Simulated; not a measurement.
**PtSe$_{2}$: single-point calculation**

The run: single-point calculation of PtSe$_{2}$ (slab, 3 atoms in the cell). Method and program: DFT PBE+D3(BJ), scalar-relativistic, plane waves, PAW, PAW set soft_1, no spin polarisation.

Figures and captions count atoms from 1; the log counts them from 0 in places.

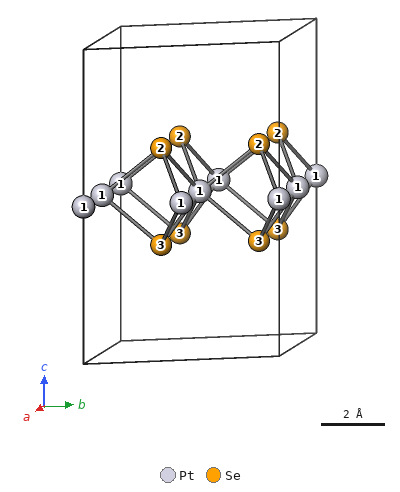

*The input geometry (ball-and-stick view of the 2 × 2 repeat of the cell, with the vacuum cut short, seen slightly off an axis; atoms are numbered from 1 in the order of the input). An atom can appear more than once, as a periodic image.*

Input file:
```yaml
crystal:
  lattice:
    - [3.31752416, 0.0, 0.0]
    - [-1.65876208, 2.8730602002, 0.0]
    - [0.0, 0.0, 32.0]
  atoms:
    - { symbol: Pt, position: [0.0, 0.0, 0.5] }
    - { symbol: Se, position: [0.3333333333, 0.6666666667, 0.5486650622] }
    - { symbol: Se, position: [0.3333333333, 0.6666666667, 0.4513349378] }
  periodic: [true, true, false]
basis:
  ecutwfc: 420
kpoints:
  mp_grid: { grid: [6, 6, 1] }
hamiltonian:
  xc: pbe
  pseudopotentials: { kind: paw, paw: { folder: soft_1 } }
  dispersion: d3bj
scf:
  occupations: { method: gaussian, width: 0.1 }
output:
  forces: true
  stress: true
  eigenvalues: true
```

Launched with:
```bash
dft run input.yaml --threads 2 --pin off --max-ram 6144MiB --backend cpu --events-out ev --progress --plain --runs-dir out
```

Output:
```
Engine: dft, aarch64-unknown-linux-gnu
Pseudopotentials: kind: paw
Pseudopotential: Pt, paw, valence charge 18, recommended cutoff 420 eV (normal), [file]
Pseudopotential: Se, paw, valence charge 16, recommended cutoff 420 eV (normal), [file]
Functional definition: PBE
  parameter kappa = 0.804
  parameter beta = 0.06672455060314922
  exchange = pbe_x(kappa = kappa, mu = beta*pi^2/3)
  correlation = pbe_c(beta = beta)
Crystal: 3 atoms, lattice volume = 305.006 Å³
Basis set: ecut = 420 eV, 6047 PW (Γ), exchange–correlation on 48×48×432 points (8 copies of the dense FFT grid, shifted against one another)
Bands: 30, of which v1, the nominal top of the filled ones, is band 25 counted from 1 (24 counted from 0)
Symmetry: 12 space group operations
Space group: P-6m2 (ITA 187), of the structure as read, at distance tolerance 6.7e-5 Å
k-points: 7 of 36 (time reversal used)
Non-local potential: Pt, projectors of the file, l = 0: 3, l = 1: 2, l = 2: 2, l = 3: 1
Non-local potential: Se, projectors of the file, l = 0: 2, l = 1: 2, l = 2: 3, l = 3: 1
PAW form: soft (Blöchl's): semilocal exchange-correlation on the pseudo side does not see the compensation charge
PAW one-centre angular grid: Pt, 590 points (default); XC on 64 Gauss nodes
PAW one-centre angular grid: Se, 590 points (default); XC on 64 Gauss nodes
Initial density: superposition of atomic densities (neutral atoms: chi_scale 0, normalization atom)
Initial wavefunctions: pseudopotential atomic-orbital guess
Functional: x = pbe(κ = 0.804, μ = 0.2195149727645171), c = pbe(β = 0.06672455060314922)
SCF iter   1: F=—  HF=-23463.828808 eV  |F-HF|=—  |Δ(HF+E_count)|=         —  Δρ=2.97e-2  dr2=2.84e0  ethr=3.10e-3  ⟨swp⟩=13.9  Hψ=1369  notcnv=0
preconditioner: auto → LDOS  [insulator: Δε(μ)=0.274 eV  Ē_g=9.575 eV  σ=0.100 eV  W_gap=0.57  n_scr=20 (ndim 8)  ℏωp=10.0 eV  f_vac=0.781  D(μ)=3.52/eV (n_scr^D=14)  ε∞_Penn≈2.1  β→1.0]
SCF iter   2: F=—  HF=-23463.442925 eV  |F-HF|=—  |Δ(HF+E_count)|=   3.86e-1  Δρ=1.08e-2  dr2=7.68e-1  ethr=3.10e-3  ⟨swp⟩=3.1  Hψ=547  notcnv=0  defer=7
SCF iter   3: F=—  HF=-23463.353496 eV  |F-HF|=—  |Δ(HF+E_count)|=   8.94e-2  Δρ=8.83e-3  dr2=3.65e-1  ethr=1.54e-3  ⟨swp⟩=3.4  Hψ=535  notcnv=0  defer=6
SCF iter   4: F=—  HF=-23463.288192 eV  |F-HF|=—  |Δ(HF+E_count)|=   6.53e-2  Δρ=2.45e-3  dr2=6.45e-2  ethr=7.31e-4  ⟨swp⟩=3.0  Hψ=439  notcnv=0  defer=5
SCF iter   5: F=—  HF=-23463.277686 eV  |F-HF|=—  |Δ(HF+E_count)|=   1.05e-2  Δρ=9.27e-4  dr2=3.15e-3  ethr=1.29e-4  ⟨swp⟩=2.9  Hψ=358  notcnv=0  defer=5
SCF iter   6: F=—  HF=-23463.277125 eV  |F-HF|=—  |Δ(HF+E_count)|=   5.61e-4  Δρ=1.86e-4  dr2=3.86e-4  ethr=6.31e-6  ⟨swp⟩=4.0  Hψ=448  notcnv=0  defer=5
SCF iter   7: F=—  HF=-23463.277144 eV  |F-HF|=—  |Δ(HF+E_count)|=   1.85e-5  Δρ=5.87e-5  dr2=1.53e-5  ethr=7.73e-7  ⟨swp⟩=3.1  Hψ=390  notcnv=0  defer=5
SCF iter   8: F=—  HF=-23463.277139 eV  |F-HF|=—  |Δ(HF+E_count)|=   5.37e-6  Δρ=1.47e-5  dr2=1.48e-6  ethr=3.05e-8  ⟨swp⟩=3.6  Hψ=416  notcnv=0  defer=5
SCF iter   9: F=-23463.277139 eV  HF=-23463.277139 eV  |F-HF|=1.13e-7  |Δ(HF+E_count)|=   2.14e-7  Δρ=3.60e-6  dr2=7.94e-8  ethr=2.00e-10  ⟨swp⟩=14.0  Hψ=1523  notcnv=0
SCF 1 converged in 9 iterations: F = -23463.277139 eV  dr2 = 7.94e-8
  greatest PAW one-centre occupation: 1.000 electrons in one spin orbital (limit 2), on the Pt atom at site 0 (counted from 0), in its partial waves of l = 0
SCF converged after 9 iterations
Free energy (F): -23463.277139 eV
Harris-Foulkes:  -23463.277139 eV  (|F-HF|=1.13e-7)
Internal energy: -23463.257209 eV  (E = F + TS)
E sigma→0 (E₀):  -23463.267174 eV
Entropy (-TS):   -0.019930 eV (-6.643 meV/atom)
Fermi energy:    -4.634825 eV
--- Per-component energies (eV) ---
  E_band       = -1856.420267
  E_kinetic    = 823.865910
  E_local      = -160186.978756  (includes V_loc(G=0)·N_el)
  E_nonlocal   = -502.764463
  E_hartree    = 79579.866032
  E_xc         = -404.307987
  E_vxc        = -454.544881  (∫ρ·V_xc dr)
  E_paw        = -13745.203117  (= ΣΔE_a)
  E_vpaw       = -695.806742  (= ΣTr[D̂ρ^β])
  E_aug_tail   = 0.000378  (compensation charges beyond the density's cutoff)
  E_ewald      = 70973.337828
  E_disp       = -1.073034  (pairwise vdW)
  E_smearing   = -0.019930  (= −TS)
  E_closure    = -0.000000  (closes the sum)
  Σ components = -23463.277139   (vs F -23463.277139, Δ=0.00e0)
--- Forces (eV/Å), atoms counted from 1 ---
  atom   1  Pt     0.00000000     0.00000000     0.00000000
  atom   2  Se    -0.00000000    -0.00000000     1.43672425
  atom   3  Se     0.00000000    -0.00000000    -1.43672425
  max |Σ_I F_I| component: 3.31e-16 eV/Å
--- 2D stress c σ (N/m, compression-positive) ---
       10.450798       0.000000       0.000000
       -0.000000      10.450798       0.000000
        0.000000       0.000000       0.000000
  P = ½ c Tr σ = 10.4508 N/m
--- Band table (eV; the first three rows and the last of 7) ---
  k-point 0: bands = ["-103.9678", "-58.4549", "-58.0152", "-58.0152", "-53.3243", "-53.3243", "-53.3224", "-53.3224", "-53.3028", "-53.3028", "-53.3024", "-53.3024", "-53.2983", "-53.2935", "-20.6170", "-19.0788", "-12.0959", "-9.8431", "-9.8431", "-9.2913", "-9.2913", "-7.8882", "-7.3116", "-3.4952", "-3.4952", "-3.2532", "-3.2532", "-1.2486 (-1.2486°)", "-0.4437", "-0.0332"]
  k-point 1: bands = ["-103.9675", "-58.4538", "-58.0272", "-58.0184", "-53.3237", "-53.3233", "-53.3228", "-53.3217", "-53.3029", "-53.3028", "-53.3025", "-53.3021", "-53.2977", "-53.2930", "-20.2395", "-18.8802", "-11.6939", "-10.3289", "-9.8156", "-9.5859", "-9.4824", "-8.1334", "-6.8189", "-4.6787", "-4.6345", "-3.9531", "-3.2808", "-0.3948 (-0.3951°)", "0.0546", "0.7717"]
  k-point 2: bands = ["-103.9668", "-58.4516", "-58.0509", "-58.0248", "-53.3237", "-53.3226", "-53.3214", "-53.3202", "-53.3039", "-53.3030", "-53.3020", "-53.3016", "-53.2965", "-53.2920", "-19.3272", "-18.4232", "-11.7459", "-10.5930", "-10.5465", "-10.0910", "-8.5906", "-8.5548", "-7.6146", "-5.8167", "-5.2295", "-4.1368", "-2.9856", "-0.4050", "0.8947", "1.3656"]
  k-point 6: bands = ["-103.9663", "-58.4499", "-58.0501", "-58.0482", "-53.3221", "-53.3218", "-53.3214", "-53.3198", "-53.3046", "-53.3038", "-53.3012", "-53.3010", "-53.2957", "-53.2914", "-18.4621", "-17.9912", "-11.8185", "-11.5758", "-10.2596", "-9.9930", "-8.9916", "-8.8583", "-7.8497", "-7.4339", "-4.9357", "-4.5995", "-2.9911", "-0.3677", "0.0516", "3.2908"]
  ° read free of the cell's end (the report's vacuum.weakly_bound_levels)
```

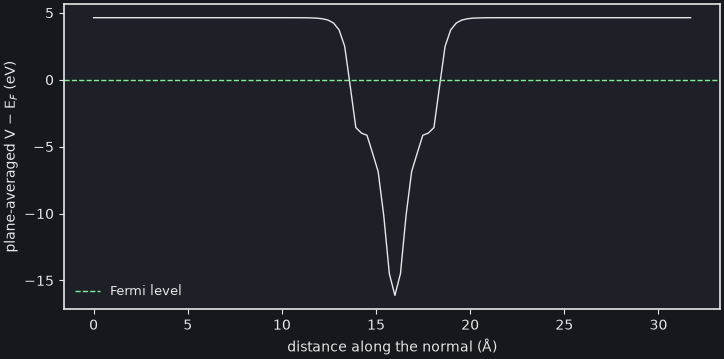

*Plane average of the electrostatic potential energy of an electron across the cell, from the Fermi level.*

The vacuum level lies 4.63 eV above the Fermi level.

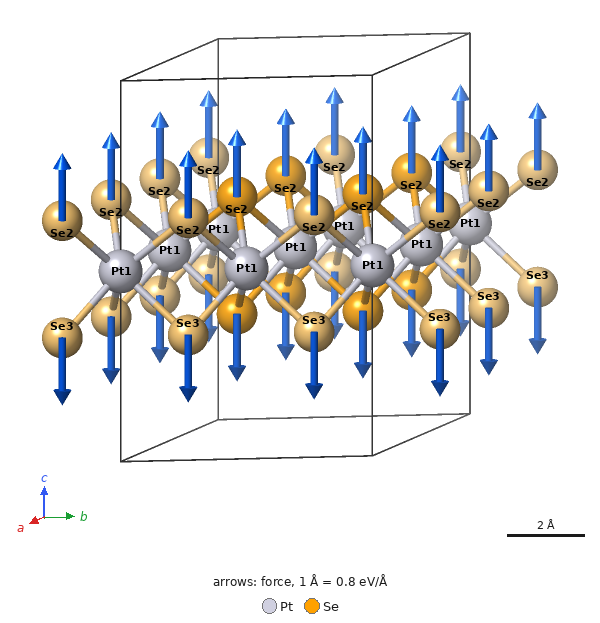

*Forces on the atoms as blue arrows (ball-and-stick view of the 2 × 2 repeat of the cell, with the vacuum cut short, seen slightly off an axis; neighbours outside the cell are drawn fainter; atoms are numbered from 1 in the order of the input).*

The largest act on Se2, Se3 (1.44 eV/Å). The geometry is not a stationary point of this energy.

Key numbers:

```json
{"quantity": "outcome", "value": "converged"}
{"quantity": "electrons treated", "value": "50"}
{"quantity": "free energy", "value": "−23463.2771 eV"}
{"quantity": "work function, top face", "value": "4.63 eV"}
{"quantity": "work function, bottom face", "value": "4.63 eV"}
{"quantity": "Fermi energy", "value": "−4.635 eV"}
{"quantity": "gap on the k-point mesh", "value": "none (metallic)"}
{"quantity": "work function (upper face)", "value": "4.63 eV"}
{"quantity": "largest force (length of the vector)", "value": "1.437 eV/Å"}
{"quantity": "hardware", "value": "2 threads of Arm Neoverse V1, 24 GiB of memory available, shared host"}
{"quantity": "wall time", "value": "3.6 s (CPU time 6.8 s)"}
{"quantity": "peak memory", "value": "0.47 GiB"}
```

Spin–orbit coupling is left out, which matters for Pt.
